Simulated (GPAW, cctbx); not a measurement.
# How far are the atoms of BeS from free atoms?

Aim: compute the bonding part of the density of BeS, find which reflections carry it, and see how it biases an ordinary refinement.

The structure was built from the zinc-blende structure type, with a starting volume within about 10 % of a database entry's, and then relaxed; it need not be the stable form. All numbers below are calculated.

## Step 1: Find the equilibrium geometry

The density hangs on the geometry, so cell and atoms are relaxed first, with the symmetry held. The cutoff is set higher than for the density because stress converges slowly with plane waves.

Settings: GPAW 26.7.0, PBE, 570 eV, 5×5×5 k-points, Fermi–Dirac width 0.05 eV, BFGS to 0.03 eV/Å.

```text
cell
1.0
     0.000000000    2.501597791    2.501597791
     2.501597791    0.000000000    2.501597791
     2.501597791    2.501597791    0.000000000
Be S
1 1
Direct
0.000000000 0.000000000 0.000000000
0.750000000 0.750000000 0.750000000
```

```console
$ OMP_NUM_THREADS=1 mpirun -n 4 gpaw python run.py > gpaw.log
```

```text
BFGS:    0       -9.877548        0.551612
BFGS:    1       -9.889370        0.462444
BFGS:    2       -9.915209        0.033436
BFGS:    3       -9.915491        0.001895
cell  3.4574 3.4574 3.4574  60.00 60.00 60.00
volume 29.223 A^3, largest force 0.000 eV/A, largest stress 0.02 GPa
```

After 3 steps the volume has changed by -6.7 % and the energy by -0.038 eV; the largest stress left is 0.02 GPa. It took 6 s on 4 cores of Arm Neoverse V2 (shared host), peak memory 0.6 GiB.

Relaxed structure: F-43m (no. 216), a = 4.8895 Å, b = 4.8895 Å, c = 4.8895 Å, α = 90.00°, β = 90.00°, γ = 90.00°.

| atom | mult. | x | y | z |
| --- | --- | --- | --- | --- |
| S1 | 4 | 1/4 | 3/4 | 3/4 |
| Be1 | 4 | 0 | 0 | 0 |

## Step 2: Density and charge transfer

X-rays see the whole electron density, so the PAW density is rebuilt with its core regions. Subtracting spherical free atoms from the same code cancels the cores and leaves the deformation density Δρ, the part due to bonding.

Settings: PBE, 450 eV, 7×7×7 k-points, Fermi–Dirac width 0.05 eV; primitive cell of 2 atoms.

```console
$ OMP_NUM_THREADS=1 mpirun -n 4 gpaw python run.py > gpaw.log
```

```text
|iter:   1|       0s |  -10.026789 | -0.11 |       |
|iter:   2|       0s |  -10.012807 | -2.34 | -0.94 |
|iter:   3|       1s |   -9.914835 | -2.01 | -0.97 |
...
|iter:   6|       1s |   -9.918610c| -5.51 | -2.77 |
|iter:   7|       1s |   -9.918611c| -7.03 | -3.68 |
|iter:   8|       1s |   -9.918611c| -8.05c| -4.17c|
```

```text
grid (36, 36, 36)  electrons 20.000  moved by bonding 0.431 e
deformation density beyond 0.5 A of the nuclei: max 0.179, min -0.101 e/A^3
atom        x       y       z   Voronoi charge  moment
S 1    0.2500  0.2500  0.2500     -0.085       0.00
Be2    0.0000  0.0000  0.0000      0.085       0.00
mean inner potential of superposed free atoms 13.352 V
total magnetic moment 0.000 muB
```

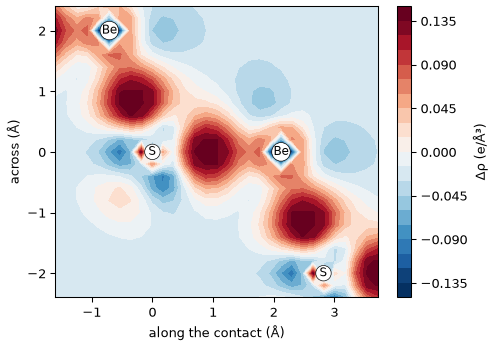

Deformation density in a plane through the shortest contact of the S atom at the origin; red gains electrons, blue loses them.

S gains most (-0.09 e) and Be loses most (+0.09 e), as electronegativity suggests. Such charges fall far short of formal ones, since overlapping free atoms already put density on their neighbours. Along the shortest contact from the S atom at the map's origin, S–Be at 2.12 Å, Δρ is +0.16 e/Å³ at the midpoint and highest, +0.18, 0.92 Å from S (points within 0.5 Å of a nucleus left out): a bond charge, the mark of covalency, pulled towards S. Point values carry grid noise of about 0.01 e/Å³. The run needed 8 iterations, 3.7 s.

## Step 3: From the density to structure factors

The Fourier components of Δρ, added to those of the free atoms, give the static X-ray structure factors; the Mott–Bethe relation turns them into the Fourier components V of the potential that fast electrons feel.

```text
static structure factors of the conventional cell: F in electrons, V (Mott-Bethe) in volts
   h  k  l      d  |F| table  |F| free   |F| DFT   change   |V| free  |V| DFT  change %
   1  1  1  2.8230    47.838    47.919    48.738    0.819     5.730    5.455     -4.8
   0  2  0  2.4447    35.826    35.869    35.921    0.052     2.843    2.831     -0.4
   0  2  2  1.7287    43.699    43.742    43.598   -0.145     4.249    4.266      0.4
   1  3  1  1.4742    34.623    34.644    34.242   -0.402     2.680    2.716      1.3
   2  2  2  1.4115    26.927    26.974    26.792   -0.182     1.642    1.659      1.0
   0  4  0  1.2224    37.117    37.058    36.826   -0.232     2.516    2.530      0.5
   1  3  3  1.1217    30.376    30.320    30.430    0.110     1.763    1.757     -0.4
   0  4  2  1.0933    23.717    23.685    23.670   -0.015     1.140    1.140      0.1
   2  4  2  0.9981    33.481    33.394    33.409    0.015     1.820    1.820     -0.0
   3  3  3  0.9410    27.604    27.537    27.512   -0.025     1.337    1.338      0.1
   1  5  1  0.9410    27.604    27.537    27.546    0.009     1.337    1.337     -0.0
```

The largest X-ray change is +0.82 e on 111, 1.7 % of |F|. For electrons V goes as (Z − F)/g², so a change of F counts against Z − F, which is small at low angle and wherever the atoms' terms cancel: |V| of 111 moves by -4.8 % (5.73 to 5.46 V) against +1.7 % in |F|. The last three rows change by 0.03 e or less, against 0.82 e at the top: the effect is concentrated at low angle. The tabulated Hartree–Fock atoms differ from the free DFT atoms by up to 0.09 e, so the choice of reference atom matters too.

## Step 4: The functional ladder

The same geometry is run with other functionals, to see whether the bonding signal is larger than the spread between approximations. Free atoms are LDA for LDA and PBE otherwise, meta-GGAs and hybrids keep PBE cores; hybrids take a coarser mesh, so PBE is repeated on it.

```csv
run,ΔF 111 (e),ΔF 131 (e),ΔF 040 (e),q(S) (e),moved (e),time
PBE,+0.819,-0.402,-0.232,-0.085,0.431,3.7 s
LDA,+0.781,-0.390,-0.233,-0.069,0.421,3.5 s
RPBE,+0.843,-0.423,-0.232,-0.095,0.441,3.6 s
r2SCAN,+0.845,-0.462,-0.265,-0.118,0.453,5 s
HSE06 4×4×4,+0.861,-0.444,-0.256,-0.109,0.455,92 s
PBE 4×4×4,+0.840,-0.407,-0.235,-0.090,0.438,2.9 s
PBE 300 eV,+0.817,-0.403,-0.232,-0.086,0.430,2.8 s
PBE 650 eV,+0.820,-0.400,-0.231,-0.087,0.432,3.8 s
PBE 3×3×3,+0.897,-0.420,-0.242,-0.102,0.456,2.9 s
PBE 150 eV (unsound),+0.801,-0.437,-0.297,-0.095,0.427,2.8 s
```

At the base's settings ΔF(111) spans +0.781 to +0.845 e, a spread of 8 % of the PBE value; over the three listed reflections the spread is at most 18 %, so sign and size hold across the functionals. Like for like on the coarse mesh, ΔF(111) goes from +0.840 e (PBE) to +0.861 e (HSE06), at 32 times the time; the mesh alone moves PBE by +0.021 e. The run marked unsound (cutoff far too low) misses ΔF(111) by 0.018 e. The hybrid runs use crystal symmetry and a single coarse mesh, with no separate check of either. Times are from shared hosts.

## Step 5: What a spherical-atom refinement makes of it

Routine crystallography fits spherical atoms. To see the bias, intensities are simulated from tabulated atoms plus the DFT change ΔF, so that bonding alone can misfit (1362 reflections of the full sphere, merged to the counts below, to 0.45 Å, 1 % proportional noise plus counting noise, assumed isotropic U as listed, Δρ smeared by the mean U) and refined with cctbx over different ranges.

| range | data | R1 | GooF | U S1 (true 0.0112) | U Be1 (true 0.0153) | largest shift (Å) | Δρ max, min (e/Å³) |
| --- | --- | --- | --- | --- | --- | --- | --- |
| all data | 94 | 0.0043 | 1.67 | 0.0112 | 0.0157 | 0.0000 | 0.07, -0.07 |
| low resolution, d > 0.84 | 19 | 0.0065 | 3.25 | 0.0112 | 0.0151 | 0.0000 | 0.06, -0.05 |
| high order, d < 0.75 | 69 | 0.0028 | 0.98 | 0.0112 | 0.0157 | 0.0000 | 0.03, -0.04 |
| occupancies free, d > 0.7 | 31 | 0.0051 | 2.59 | 0.0111 | 0.0156 | 0.0000 | 0.06, -0.05 |

With all data GooF is 1.67, so the misfit of spherical atoms stands above the noise; the top residual peak lies 1.00 Å from S and 1.11 Å from Be, between them. No U is off by more than 3 s.u. at low resolution. Symmetry fixes every coordinate, so the shifts are zero by construction. With S1 held at 1 and the scale free, the other occupancies refine to Be1 1.004(0.017), within three s.u. of full.

## Step 6: Answer

Bonding moves 0.43 e in the primitive cell of BeS and changes the structure factors of the conventional cell in the table above by at most 0.82 e (111, 1.7 %). The shortest bond, S–Be, has Δρ = +0.16 e/Å³ at its midpoint, a covalent bond charge. At the base's settings ΔF(111) spans +0.781 to +0.845 e, a spread of 8 % of the PBE value; over the three listed reflections the spread is at most 18 %, so sign and size hold across the functionals. With all data GooF is 1.67, so the misfit of spherical atoms stands above the noise. Limits: static density, frozen cores, no spin–orbit coupling.

[Outputs are excerpts: Python notices, other lines and further rows are left out; steps that failed or that the build refused (PBEsol, TPSS) are not shown.]

[Logs are printed without paths, hosts, clocks, repeated set-up lines and the standing remarks that a program may print on its own settings, such as how far it seeks lower states.]
